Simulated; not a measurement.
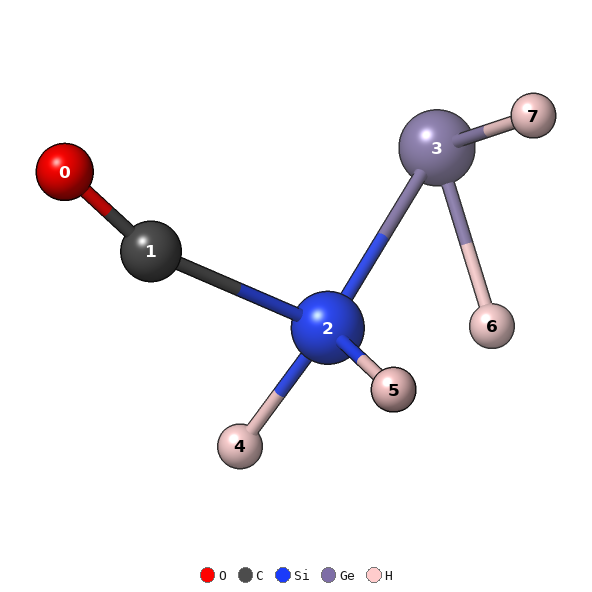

The structure as it stands in the input. Atoms are numbered from 0, in the order of the input.

The calculation was set up as follows.

```yaml
crystal:
  periodic: [false, false, false]
  atoms:
    - {symbol: O, position_ang: [2.007070, -0.020298, 2.089436]}
    - {symbol: C, position_ang: [1.311281, 0.401555, 1.308998]}
    - {symbol: Si, position_ang: [0.007863, 0.453538, -0.221869]}
    - {symbol: Ge, position_ang: [-0.446903, -1.686730, -1.095068]}
    - {symbol: H, position_ang: [0.883439, 1.368107, -1.004675]}
    - {symbol: H, position_ang: [-0.952642, 1.293543, 0.542790]}
    - {symbol: H, position_ang: [-1.083073, -0.201382, -1.645684]}
    - {symbol: H, position_ang: [-1.634834, -1.665333, -0.029729]}
basis:
  gaussian: {orbitals: "6-31G*"}
magnetization: {spin_polarized: true, initial_magnetization: 0}
hamiltonian: {xc: {name: PBE}}
md: {timestep: 1 fs, n_steps: 50, ensemble: nvt_langevin, temperature: 500, initial_velocities: maxwell_boltzmann, friction: 0.01, seed: 842}
```

Command:

```sh
dft run in.yaml --threads 2 --pin off --events-out ev --progress --plain --max-ram 4352MiB
```

Output (its end):

```
mean field -67518.52252676 eV, -2481.2599371601 hartree, gradient 9.2e-6 eV, S^2 0.000000; 1 other end points of the search recorded, 0 dependent functions left out
the calculation of the forces begins
reference -67518.52256392 eV, -2481.2599385256 hartree; 32, 32 occupied and 60, 60 virtual orbitals, 1039 factors
md step    50: t =    50.00 fs  T =   376.1 K  F+E_penalty+E_count = -67518.52252676 eV  E_kin = 0.388901 eV  (32 SCF iters)
Total energy: -67518.52256392 eV, -2481.2599385256 hartree
Atom 0 at     2.134618     0.002119     2.194163 Å, force     0.789557    -0.431845     0.855252 eV/Å
Atom 1 at     1.318979     0.543131     1.600766 Å, force    -0.805562     0.255247    -1.322553 eV/Å
Atom 2 at     0.070546     0.461857    -0.126725 Å, force     0.361279    -0.530333    -1.083416 eV/Å
Atom 3 at    -0.456944    -1.801991    -1.184643 Å, force     0.166230     1.544136     0.185700 eV/Å
Atom 4 at     1.119286     1.130224    -1.057574 Å, force    -0.304363     0.047186     0.793854 eV/Å
Atom 5 at    -0.863038     1.510793     0.411257 Å, force    -0.042369    -0.068162    -0.147265 eV/Å
Atom 6 at    -0.833894    -0.091261    -1.804056 Å, force     0.319147    -0.544648     0.462321 eV/Å
Atom 7 at    -1.770755    -1.496620    -0.346442 Å, force    -0.483919    -0.271581     0.256107 eV/Å
Dipole moment:     0.174078     0.169307     0.362249 e Å
```

The run converged.

Run time: the calculation behind this (8 atoms in its input) took 1.9 min of wall time on 2 threads of Arm Neoverse V2. The host was shared, and the program was a development build.
